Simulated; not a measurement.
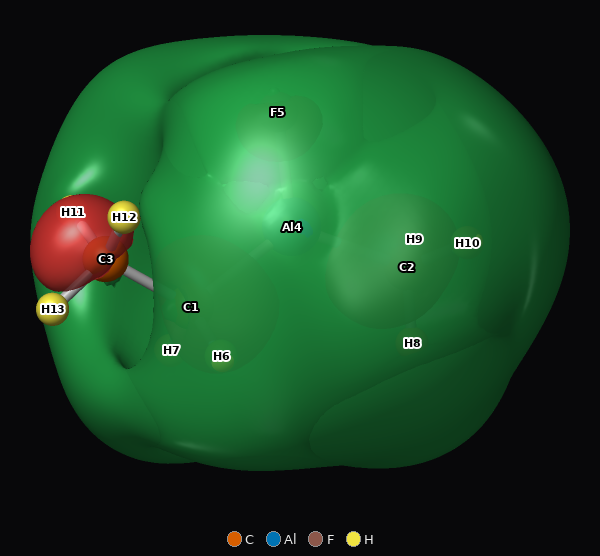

Figure 1: C₃H₈AlF (SMILES C[CH2][Al]([CH3])[F]). The LUMO at ±0.04 Å⁻³ᐟ² (green and red are the two phases), seen at a tilt.

Geometry: B3LYP-D3(BJ)/def2-SVP.

Level of theory: isolated molecule in a Gaussian basis; Kohn-Sham density functional theory, functional PBE0.

Input

```
crystal:
  periodic: [false, false, false]
  atoms:
    - symbol: C
      position_ang: [-0.659208, -2.113501, 0.437749]
    - symbol: C
      position_ang: [-2.736451, -0.461897, -1.817217]
    - symbol: C
      position_ang: [-0.190506, -2.150959, 1.900334]
    - symbol: Al
      position_ang: [-1.958770, -0.733276, -0.049587]
    - symbol: F
      position_ang: [-2.454600, 0.317197, 1.160684]
    - symbol: H
      position_ang: [0.207091, -1.997141, -0.243250]
    - symbol: H
      position_ang: [-1.096540, -3.088822, 0.146057]
    - symbol: H
      position_ang: [-2.350546, -1.169938, -2.568596]
    - symbol: H
      position_ang: [-3.834562, -0.572502, -1.782819]
    - symbol: H
      position_ang: [-2.537690, 0.560884, -2.182225]
    - symbol: H
      position_ang: [-1.032865, -2.309935, 2.593018]
    - symbol: H
      position_ang: [0.287073, -1.203501, 2.198377]
    - symbol: H
      position_ang: [0.540032, -2.957409, 2.083195]
basis:
  gaussian: {orbitals: def2-SVPD}
hamiltonian: {xc: pbe0}
output: {forces: true, orbitals: {seedname: orbitals}}
```

Command:

```sh
dft run input.yaml --threads 2 --pin off --max-ram 4350MiB --events-out events.jsonl --progress --plain --runs-dir runs
```

Q: Describe this orbital and give its energy.

A: It lies mainly on Al4 (50 %), C2 (5 %) and C1 (5 %). Its energy is −0.35 eV.

Cost: the run behind this (13 atoms in its input) took 6 s of wall time on 2 threads of Arm Neoverse V1. The host was shared, and the program was a development build.
